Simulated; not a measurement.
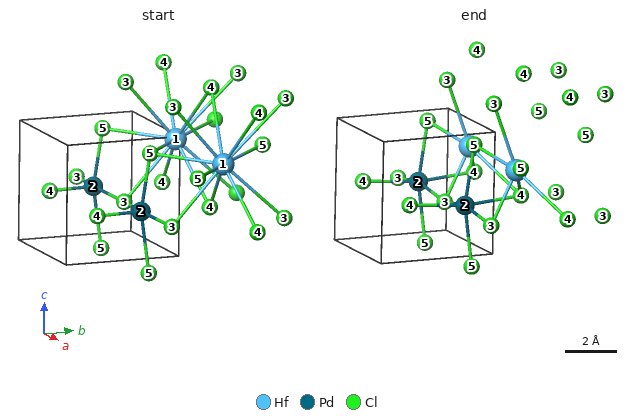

The structure of crystalline HfPdCl$_{3}$ (built on the cubic perovskite type) (coarse preliminary run) before (left) and after (right) a relaxation, at one scale.

Style: ball-and-stick. Shown: the cell of the calculation, repeated 2 × 1 × 1 with one cell outlined, slightly off an axis.

All numbers below come from an electronic-structure code, DFT r2SCAN, scalar-relativistic, plane waves, PAW. Settings: plane-wave cutoff 500 eV; k-point mesh 6 × 6 × 6; occupations gaussian; smearing width 0.1 eV; no spin polarisation; cell and atoms relaxed; force threshold 0.015 eV/Å; at most 120 steps.

Q: Describe what moved and what it gained.

A: The run was cut off at its time limit before the relaxation converged, so the last structure is only a point on the way. Over 6 geometry steps the energy falls by 6.209 eV per cell of the calculation. The largest force component goes from 17 to 0.83 eV/Å. The pressure goes from 12.85 to 3.43 GPa. Hf1 moves most relative to the cell: 1.00 Å along [0 −3 −1]. Largest moves by element: Hf 1.00 Å, Pd 0.42 Å, Cl 0.39 Å. Cell: a 4.879 → 4.878 Å (0.0 %), b 4.781 → 4.756 Å (−0.5 %), c 4.852 → 4.951 Å (+2.0 %), α 90.7° → 90.1°, β 88.3° → 87.0°, γ 89.9° → 91.0°. Volume +1.4 %. Among the contacts that change: Hf1–Cl5 3.461 → 4.587 Å, Hf1–Cl3 3.571 → 4.656 Å, Hf1–Cl3 (another image) 3.477 → 4.322 Å, Hf1–Cl3 (another image) 3.212 → 2.396 Å. New near contacts form, among them: Pd2–Cl4 (2.99 → 2.43 Å). Among the angles between lasting bonds that change: Hf1–Cl3–Hf1 94.5° → 134.7°, Cl3–Hf1–Cl3 94.5° → 134.7°, Cl5–Hf1–Cl5 96.5° → 131.8°. The space group stays P1 (No. 1).

Timing: the r2SCAN cell relaxation behind this (5 atoms in its input) was stopped at its time limit after 19 min of wall time on one thread of Arm Neoverse V1, with a peak memory of 0.87 GiB. The command was `dft run input.yaml --threads 1 --pin off --max-ram 2560MiB --backend cpu --events-out ev --progress --plain --runs-dir out`. The host was shared, so the time is rough. The program was a development build.
